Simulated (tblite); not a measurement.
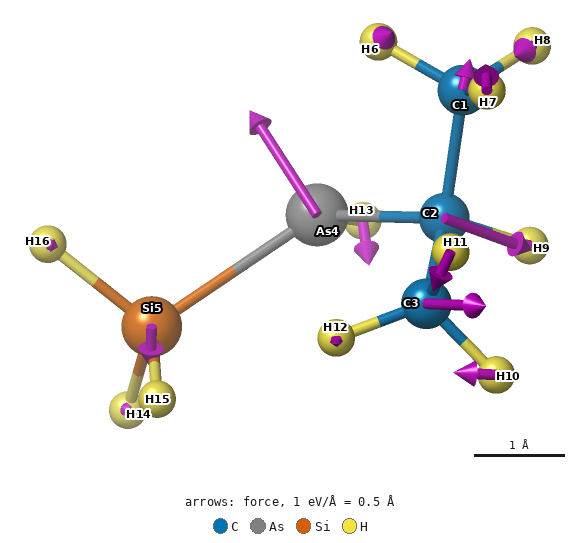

Starting geometry of C₃H₁₁AsSi with the computed forces as purple arrows. Style: ball-and-stick. Shown from a free direction.

Theory: tblite 0.8.0, GFN2-xTB geometry optimisation, gas phase. 

**Is this structure relaxed? If not, where do the atoms go?**

It isn't relaxed: the largest force vector, on As4, is 3.05 eV/Å. The final displacements have little in common with the starting forces (cosine between the two patterns 0.15). After 132 geometry steps the energy has fallen by 38.4 kcal/mol. The atom that moves furthest after the best rigid fit is H13 (2.00 Å). Largest moves by element: H 2.00 Å, As 0.77 Å, C 0.49 Å, Si 0.42 Å. Near-neighbour distances that change, for instance: C2–As4 1.936 → 2.009 Å, As4–H13 1.572 → 1.510 Å, As4–Si5 2.265 → 2.325 Å, C3–H11 1.128 → 1.091 Å. Among the angles between lasting bonds that change: Si5–As4–H13 115.0° → 92.7°, C2–As4–H13 114.0° → 94.3°, C2–As4–Si5 116.9° → 100.6°. Among other motions, groups turn about C2–C3 by about 55°, C1–C2 by about 40°.

Time and hardware: the GFN2-xTB geometry optimisation behind this (16 atoms in its input) took 1.4 s on one thread of Arm Neoverse N1, with a peak memory of 0.18 GiB. The host was shared, so the time is rough.
